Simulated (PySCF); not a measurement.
# C7H14OSi (SMILES CC#CCC[SiH2]OCC): what the fields show

Input

```
{"job": {"kind": "nmr", "xc": "PBE0", "basis": "pcSseg-1"}, "charge": 0, "multiplicity": 1}
C     -5.191989     0.995781    -0.651662
C     -3.944147     0.361813    -0.278402
C     -2.921678    -0.177207     0.038738
C     -1.652900    -0.783383     0.396400
C     -0.481726    -0.056958    -0.264994
Si     1.170478    -0.821950     0.240068
O      2.247006     0.116147    -0.522180
C      3.640989     0.024417    -0.525444
C      4.248008     0.470101     0.796809
H     -5.011799     1.750939    -1.416710
H     -5.886901     0.254128    -1.045762
H     -5.643414     1.476441     0.216335
H     -1.539914    -0.756127     1.484076
H     -1.657773    -1.833297     0.090120
H     -0.516465     0.997234     0.015693
H     -0.609789    -0.092139    -1.348213
H      1.336268    -0.806095     1.701803
H      1.295477    -2.222174    -0.194029
H      3.994269     0.669785    -1.337267
H      3.942666    -1.007026    -0.744222
H      5.332487     0.458587     0.731203
H      3.930897    -0.196591     1.594327
H      3.915197     1.477494     1.033389
```

Command:

```sh
OMP_NUM_THREADS=1 python probes_run.py task.json out
```

Geometry: GFN2-xTB.

Level of theory: PBE0/pcSseg-1, SCF density, gas phase, non-relativistic (PySCF).

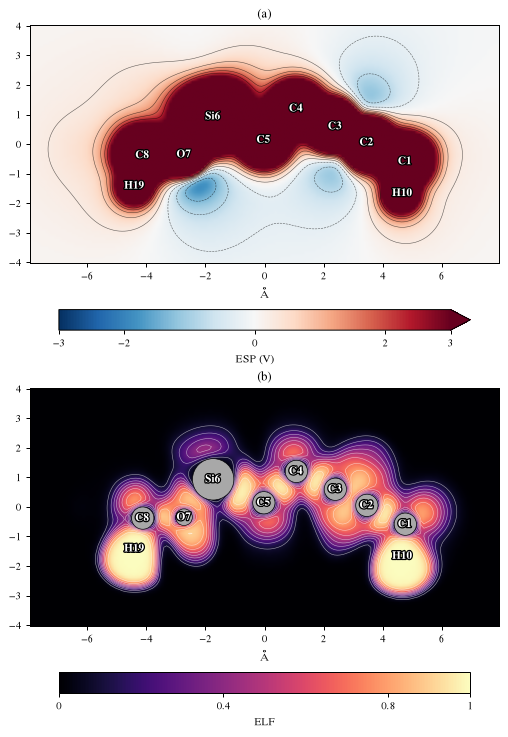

Figure 1. (a) electrostatic potential; (b) electron localisation function on the plane of atoms C4, C5 and Si6. Grey discs cover the atomic cores in the ELF map.

Q: What do the fields say about this system?

A: The plane passes through C, Si, O and H nuclei. C–C (1.20 Å): the ELF peaks at about 0.80 between the atoms; a short, multiple covalent bond. C–O (1.40 Å): the ELF peaks at about 0.90 between the atoms: a shared but strongly polarised pair. Si–O (1.62 Å): the ELF peaks at about 0.85 between the atoms, as expected for a polar covalent bond. C–Si (1.89 Å): the ELF peaks at about 0.95 between the atoms (a covalent bond). C–H (1.09 Å): the ELF climbs to about 1 towards the hydrogen, as it does in any bond to H; a covalent bond by its length. The ELF also peaks beside O7, away from the bonds: lone-pair regions. In this plane, outside the dense part of the molecule, the potential is most negative (−1.9 V) near O7.

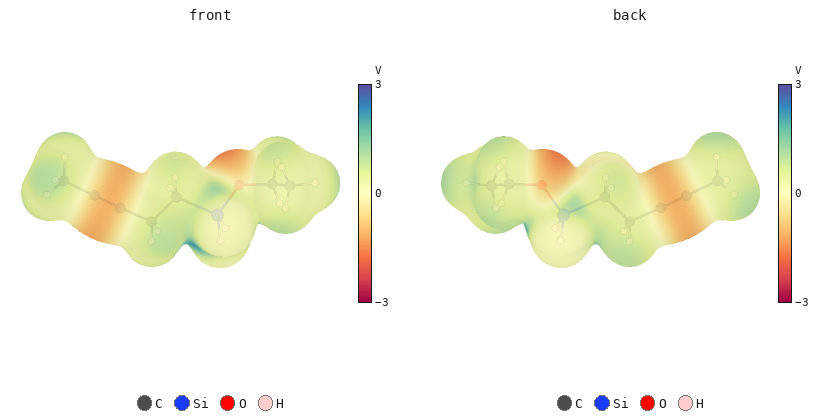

Figure 2. The molecular electrostatic potential painted on the density surface at 0.004 e/bohr³, seen from the front and from behind; red is negative and blue positive.

Q: Describe the electrostatic potential map.

A: The most negative region (about −1.5 V) lies over O7, the most positive (about +2.0 V) over Si6. O7 is a likely acceptor of a hydrogen bond.

Timing: the PBE0/pcSseg-1 NMR shielding run behind this (23 atoms in its input) took 98 s (wall time) on one thread of Arm Neoverse N1, with a peak memory of 1 GiB. The host was shared, so the time is rough.
